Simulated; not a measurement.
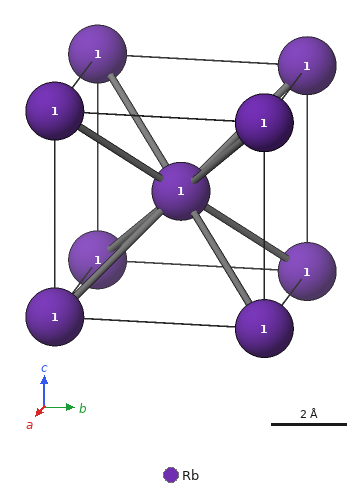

The structure (ball-and-stick view of the cell 2 times as large as that of the calculation, set on its symmetry axes, seen slightly off an axis; atoms are numbered from 1 in the order of the input). Near neighbours in the crystal (not all of them lie inside the picture): Rb has 8 Rb at 4.98 Å.

**Run report: Rb, single-point calculation**

Rb (1 atom in the cell), computed with DFT r2SCAN, scalar-relativistic, plane waves, PAW, no spin polarisation.

It belongs to a series of runs on one base structure; here: volume 95.010 Å³/atom. Figures and captions count atoms from 1; the log counts them from 0 in places.

Output:
```
Engine: dft, x86_64-unknown-linux-gnu
Pseudopotentials: kind: paw
Pseudopotential: Rb, paw, valence charge 9, recommended cutoff 500 eV (meta_gga), Rb.paw
Functional definition: r2SCAN
  parameter k0 = 0.174
  parameter k1 = 0.065
  parameter a1 = 4.9479
  exchange = r2scan_x(k0 = k0, k1 = k1, a1 = a1)
  correlation = r2scan_c
Crystal: 1 atoms, lattice volume = 95.010 Å³
Basis set: ecut = 600 eV, 3103 PW (Γ), exchange–correlation on 180×180×180 points (64 copies of the dense FFT grid, shifted against one another)
Bands: 9, of which v1, the nominal top of the filled ones, is band 5 counted from 1 (4 counted from 0)
Symmetry: 48 space group operations
Space group: Im-3m (ITA 229), of the structure as read, at distance tolerance 4.6e-5 Å
k-points: 47 of 1000
Non-local potential: Rb, projectors of the file, l = 0: 3, l = 1: 2, l = 2: 2
PAW form: soft (Blöchl's): semilocal exchange-correlation on the pseudo side does not see the compensation charge
PAW frozen core: Rb, regenerated for the run's functional (the file was generated under x = pbe(κ = 0.804, μ = 0.2195149727645171), c = pbe(β = 0.06672455060314922))
PAW one-centre angular grid: Rb, 302 points (default); XC on 160 Gauss nodes
Initial density: superposition of atomic densities (neutral atoms: chi_scale 0, normalization atom), corrected by the library's trained network
Initial wavefunctions: pseudopotential atomic-orbital guess
Functional: x = r2scan, c = r2scan; τ floored in thin density (d = 2e-4 eV/Å³)
SCF iter   1: F=—  HF=-3277.990775 eV  |F-HF|=—  |Δ(HF+E_count)|=         —  Δρ=2.38e-3  dr2=1.82e-3  dr2_τ=8.46e-4  ethr=1.77e-3  ⟨swp⟩=7.2  Hψ=3652  notcnv=0
preconditioner: auto → none  [insulator: Δε(μ)=0.080 eV  Ē_g=3.792 eV  σ=0.050 eV  W_gap=0.51  n_scr=12 (ndim 8)  ℏωp=3.8 eV  f_vac=0.000  D(μ)=1.65/eV (n_scr^D=12)  ε∞_Penn≈2.0]
SCF iter   2: F=—  HF=-3277.994630 eV  |F-HF|=—  |Δ(HF+E_count)|=   3.86e-3  Δρ=1.39e-3  dr2=5.41e-4  dr2_τ=8.44e-5  ethr=2.02e-5  ⟨swp⟩=2.0  Hψ=1203  notcnv=0  defer=21
SCF iter   3: F=—  HF=-3277.996008 eV  |F-HF|=—  |Δ(HF+E_count)|=   1.38e-3  Δρ=8.68e-5  dr2=1.15e-5  dr2_τ=5.32e-6  ethr=6.01e-6  ⟨swp⟩=2.0  Hψ=757  notcnv=0  defer=21
SCF iter   4: F=—  HF=-3277.996017 eV  |F-HF|=—  |Δ(HF+E_count)|=   8.54e-6  Δρ=4.26e-5  dr2=8.63e-7  dr2_τ=2.06e-7  ethr=1.28e-7  ⟨swp⟩=2.0  Hψ=567  notcnv=0  defer=21
SCF iter   5: F=—  HF=-3277.996017 eV  |F-HF|=—  |Δ(HF+E_count)|=   2.96e-7  Δρ=4.18e-5  dr2=7.49e-7  dr2_τ=5.47e-7  ethr=9.59e-9  ⟨swp⟩=2.0  Hψ=610  notcnv=0  defer=21
SCF iter   6: F=—  HF=-3277.996017 eV  |F-HF|=—  |Δ(HF+E_count)|=   9.41e-9  Δρ=1.74e-5  dr2=1.34e-7  dr2_τ=6.76e-9  ethr=8.32e-9  ⟨swp⟩=2.1  Hψ=554  notcnv=0  defer=21
SCF iter   7: F=-3277.996017 eV  HF=-3277.996017 eV  |F-HF|=2.06e-9  |Δ(HF+E_count)|=   2.85e-8  Δρ=3.52e-6  dr2=6.25e-9  dr2_τ=1.45e-10  ethr=1.11e-9  ⟨swp⟩=7.3  Hψ=2344  notcnv=0
SCF 1 converged in 7 iterations: F = -3277.996017 eV  dr2 = 6.25e-9
  greatest PAW one-centre occupation: 0.975 electrons in one spin orbital (limit 2), on the Rb atom at site 0 (counted from 0), in its partial waves of l = 0
```

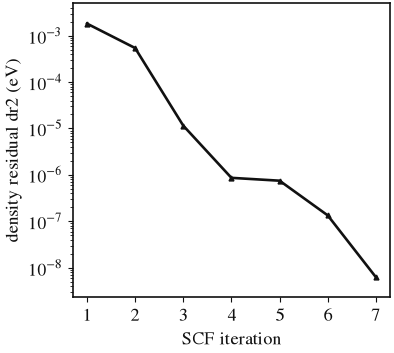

Convergence of the self-consistent field: density residual dr2 against the SCF iteration. The residual falls at every step.

```
SCF converged after 7 iterations
Free energy (F): -3277.996017 eV
Harris-Foulkes:  -3277.996017 eV  (|F-HF|=2.06e-9)
Internal energy: -3277.993959 eV  (E = F + TS)
E sigma→0 (E₀):  -3277.994988 eV
Entropy (-TS):   -0.002058 eV (-2.058 meV/atom)
Fermi energy:    1.823297 eV
--- Per-component energies (eV) ---
  E_band       = -126.496962
  E_kinetic    = 191.279605
  E_local      = -716.930094  (includes V_loc(G=0)·N_el)
  E_nonlocal   = 172.462020
  E_hartree    = 202.322622
  E_xc         = -123.010846
  E_vxc        = -148.737487  (∫ρ·V_xc dr)
  E_paw        = -2634.808466  (= ΣΔE_a)
  E_vpaw       = -37.510143  (= ΣTr[D̂ρ^β])
  E_aug_tail   = -0.000000  (compensation charges beyond the density's cutoff)
  E_vtau       = 8.294352  (kinetic-family band-sum trace: ∫τ·v_τ [+ j·A + Jᵃ·Aᵃ] dr)
  E_ewald      = -369.161873
  E_core_change = -0.146927  (= ΣΔE_core)
  E_smearing   = -0.002058  (= −TS)
  E_closure    = 0.000000  (closes the sum)
  Σ components = -3277.996017   (vs F -3277.996017, Δ=0.00e0)
--- Forces (eV/Å), atoms counted from 1 ---
  atom   1  Rb    -0.00000000    -0.00000000    -0.00000000
  max |Σ_I F_I| component: 1.64e-32 eV/Å
--- Stress (GPa, compression-positive) ---
       -0.000277      -0.000000       0.000000
       -0.000000      -0.000277      -0.000000
       -0.000000      -0.000000      -0.000277
  P = ⅓ Tr σ = -0.0003 GPa (-0.003 kbar)
--- Band table (eV; the first three rows and the last of 47) ---
  k-point 0: bands = ["-28.3112", "-11.7895", "-11.7895", "-11.7895", "-0.2145", "5.8933", "5.8933", "5.8933", "6.8443"]
  k-point 1: bands = ["-28.3109", "-11.7978", "-11.7922", "-11.7895", "-0.0940", "5.6586", "5.7074", "6.0012", "6.6002"]
  k-point 2: bands = ["-28.3100", "-11.8191", "-11.7991", "-11.7896", "0.2580", "4.9132", "5.3341", "6.3204", "6.5981"]
  k-point 46: bands = ["-28.3047", "-11.8490", "-11.8490", "-11.8490", "3.1714", "3.1714", "5.2261", "5.2261", "5.2261"]
```

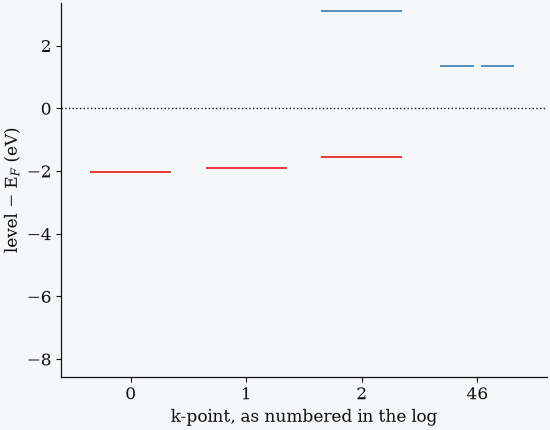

Kohn–Sham levels near the Fermi level (dotted) at the few k-points that the log prints; levels within 0.02 eV of each other stand side by side. The system is metallic on the full mesh.

The run was set up as follows.

The input:
```yaml
crystal:
  lattice:
    - [-2.8745502336, 2.8745502336, 2.8745502336]
    - [2.8745502336, -2.8745502336, 2.8745502336]
    - [2.8745502336, 2.8745502336, -2.8745502336]
  atoms:
    - { symbol: Rb, position: [0.0, 0.0, 0.0] }
basis:
  ecutwfc: 600
  ecutrho_ratio: 5
kpoints:
  mp_grid: { grid: [10, 10, 10] }
hamiltonian:
  xc: r2scan
scf:
  occupations: { method: gaussian, width: 0.05 }
output:
  forces: true
  stress: true
  eigenvalues: true
```

Command:
```bash
dft run input.yaml --threads 8 --pin off --max-ram 12288MiB --backend cpu --events-out ev --progress --plain --runs-dir out
```

Key numbers:

| quantity | value |
| --- | --- |
| outcome | converged |
| space group (tolerance 0.01 Å) | Im-3m (229) |
| electrons treated | 9 |
| free energy | −3277.9960 eV |
| Fermi energy | 1.823 eV |
| gap on the k-point mesh | none (metallic) |
| pressure | 0.00 GPa |
| largest force (length of the vector) | under 0.001 eV/Å |
| hardware | 8 threads of an x86-64 CPU, shared host |
| wall time | 0.83 s (CPU time 4.5 s) |
| peak memory | 0.84 GiB |
